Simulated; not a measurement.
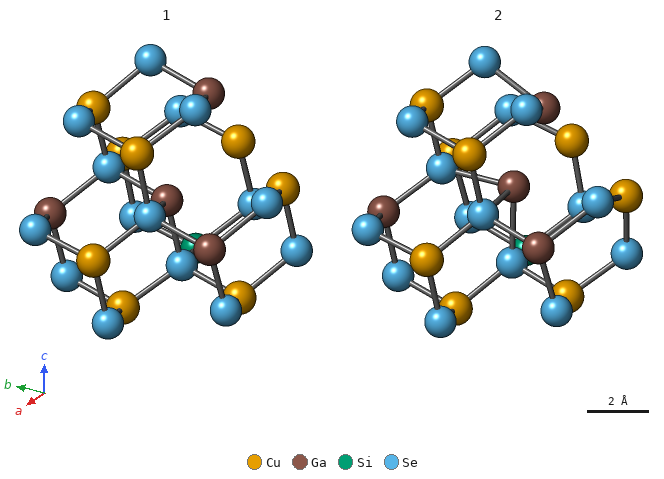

Two geometries of a defect cell of composition Cu16Ga15SiSe31, drawn at one scale. One is the start of a relaxation, the other its converged end. The picture is a ball-and-stick view of the atoms within 5.0 Å of the atom that moves most (axes of the cell of the calculation, reduced to other axes (origin shifted)), seen from a free direction. Lengths and directions refer to the drawn axes.

All numbers below come from DFT, PBEsol, PAW, plane waves. Settings: plane-wave cutoff 420 eV; k-point mesh 1 × 1 × 1; mesh shifted by (0.25, 0.25, 0.25); collinear spin; atoms relaxed in a fixed cell; force threshold 0.03 eV/Å; at most 80 steps.

**Which geometry has the lower energy?**

Structure 2 is the relaxed one. The energy falls by 1.645 eV per cell of the calculation in 7 geometry steps. Largest force component: 0.87 eV/Å at the start, 0.023 eV/Å at the end. A Ga atom moves most: 0.67 Å along [−1 −1 1]. By element the largest moves are Ga 0.67 Å, Cu 0.48 Å, Se 0.16 Å, Si 0.10 Å. The cell doesn't change. Near-neighbour distances that change, for instance: Ga–Se 2.443 → 2.759 Å, Se–Si 2.471 → 2.287 Å, Ga–Se 2.456 → 2.636 Å, Ga–Se 2.424 → 2.590 Å. Among the angles between lasting bonds that change: Se–Ga–Se 111.1° → 92.5°, Se–Ga–Se 108.3° → 91.6°, Ga–Se–Ga 108.8° → 125.0°. Cost: 13 s on 1 × NVIDIA GB200 with 8 threads of Arm Neoverse-V2, peak memory 2.3 GiB.
